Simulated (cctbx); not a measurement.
# Structure factors of TiAl: free atoms against the crystal

TiAl (space group P4/mmm, No. 123), a = 2.832 Å and c = 4.070 Å. Static structure factors of the conventional cell, from a density by PBE in GPAW (a 700 eV cutoff and 14 × 14 × 10 k-points), are set against those of free spherical atoms at the same places. The right panel gives the relative changes of the structure factors for X-rays and for electrons, without the weakest reflections.

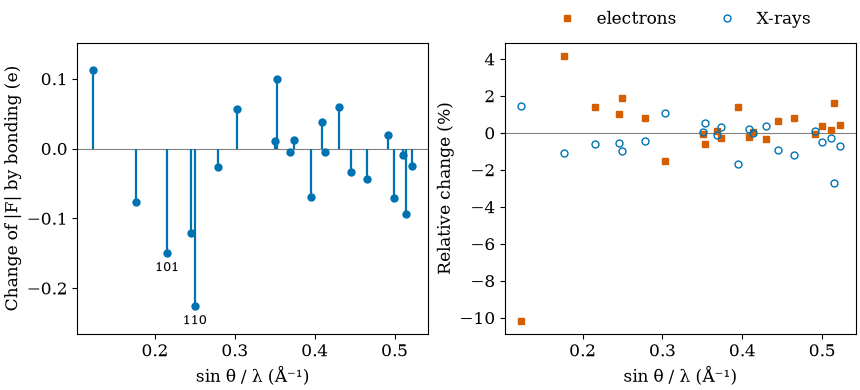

Among the reflections shown the largest change is on 110: |F| goes from 23.00 to 22.77 e, a change of −1.0 %. Electrons feel the nuclei and the electrons together, and at low angles the two nearly cancel, so the same change of density weighs more: for electrons the structure factor of 001 changes by −10.2 %, for X-rays by 1.4 %.

The run says nothing on whether this crystal structure is the stable one.

Unless a measurement is named, the values are calculated.

Measured cost of this study's runs, whether or not they are used above (TiAl), on shared hosts:

| program | run | level | atoms | k-mesh | cutoff | hardware | wall time |
| --- | --- | --- | --- | --- | --- | --- | --- |
| GPAW | SCF and density | PBE | 2 | 14×14×10 | 700 eV | 4 MPI ranks of Arm Neoverse V2 | 15 s |
| cctbx | structure factors | – | – | – | – | 1 thread of Arm Neoverse V2 | 0.23 s |

Each time is that of one step. Some steps read the files of earlier runs, which need not all be listed here.
